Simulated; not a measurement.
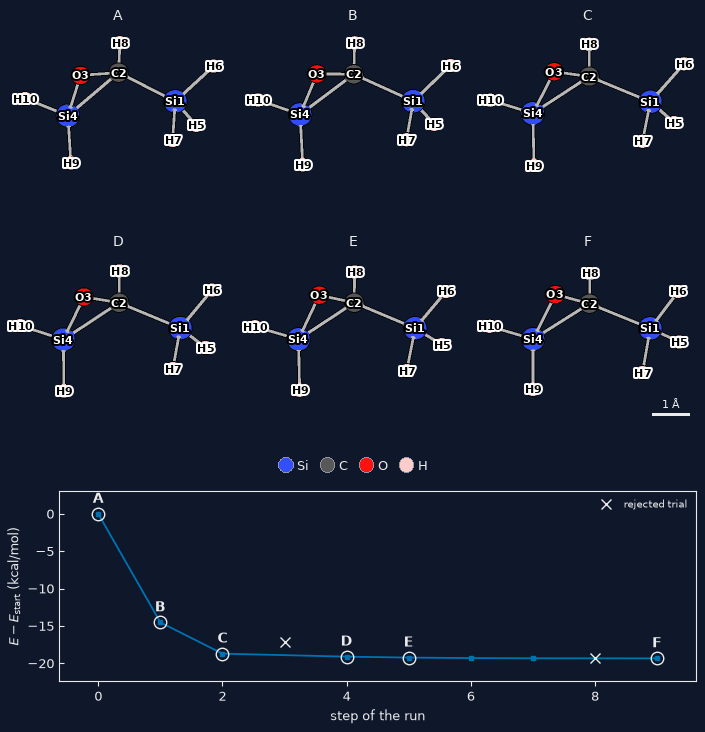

Frames of a relaxation of CH6OSi2 (coarse preliminary run), marked on the history of the run. Style: ball-and-stick. Shown at a tilt.

The start comes from a force field.

Computed with RKS PBE-D4/def2-SVP.

Input
```yaml
crystal:
  periodic: [false, false, false]
  atoms:
    - {symbol: Si, position_ang: [-0.051900, 1.409100, 0.274900]}
    - {symbol: C, position_ang: [-0.080900, -0.345800, 0.705000]}
    - {symbol: O, position_ang: [1.061900, -1.108600, 0.432900]}
    - {symbol: Si, position_ang: [0.083600, -1.451500, -0.754200]}
    - {symbol: H, position_ang: [-1.439600, 1.801600, -0.284100]}
    - {symbol: H, position_ang: [0.143800, 2.307200, 1.462200]}
    - {symbol: H, position_ang: [0.929600, 1.802500, -0.771100]}
    - {symbol: H, position_ang: [-0.688000, -0.632500, 1.505700]}
    - {symbol: H, position_ang: [0.564200, -0.969200, -2.000400]}
    - {symbol: H, position_ang: [-0.439800, -2.864100, -0.568000]}
basis:
  gaussian: {orbitals: def2-SVP}
hamiltonian: {xc: pbe, dispersion: d4}
relax: {f_tol: 0.03, max_steps: 200}
```

Run as
```bash
dft run in.yaml --threads 2 --pin off --events-out ev --progress --plain --max-ram 4352MiB
```

What happens along the run?

Answer. The energy falls by 19.3 kcal/mol in 7 accepted moves (9 points after the start). Largest force component: 4.9 eV/Å at the start, 0.0088 eV/Å at the end. The line search rejected the trial steps at points 3, 8 of the run, counted from 0. The largest move after the best rigid fit is that of H5, 0.44 Å. By element the largest moves are H 0.44 Å, O 0.24 Å, C 0.21 Å, Si 0.18 Å. Near-neighbour distances that change, for instance: O3–Si4 1.576 → 1.711 Å, C2–O3 1.401 → 1.495 Å, Si1–C2 1.807 → 1.890 Å, Si4–H9 1.420 → 1.495 Å. Bond angles that change, for instance: Si1–C2–Si4 113.2° → 122.7°, H9–Si4–H10 122.7° → 114.7°, O3–Si4–H10 108.9° → 116.2°. Among other motions, torsion angles change about Si1–C2 by about 25°. From step 0 to 1: H9 moves most (0.11 Å), energy −14.5 kcal/mol. From step 1 to 2: H5 moves most (0.15 Å), energy −4.18 kcal/mol. From step 2 to 4: H6 moves most (0.07 Å), energy −0.40 kcal/mol. From step 4 to 5: H6 moves most (0.10 Å), energy −0.13 kcal/mol. From step 5 to 9: H atoms move most (0.10 Å), energy −0.10 kcal/mol.

```
step  E − E(0), kcal/mol  largest force component, eV/Å      note
   0                0.00                         4.9116          
   1              -14.52                         2.4843          
   2              -18.70                         0.3682          
   3              -17.13                         0.7994  rejected
   4              -19.10                         0.0625          
   5              -19.23                         0.0486          
   6              -19.29                         0.0713          
   7              -19.32                         0.0507          
   8              -19.31                         0.0659  rejected
   9              -19.33                         0.0088
```

Timing: a run of the calculation behind this (10 atoms in its input) took 13 s of wall time on 2 threads of AMD EPYC 7B13. The host was shared with other jobs. The program was a development build.
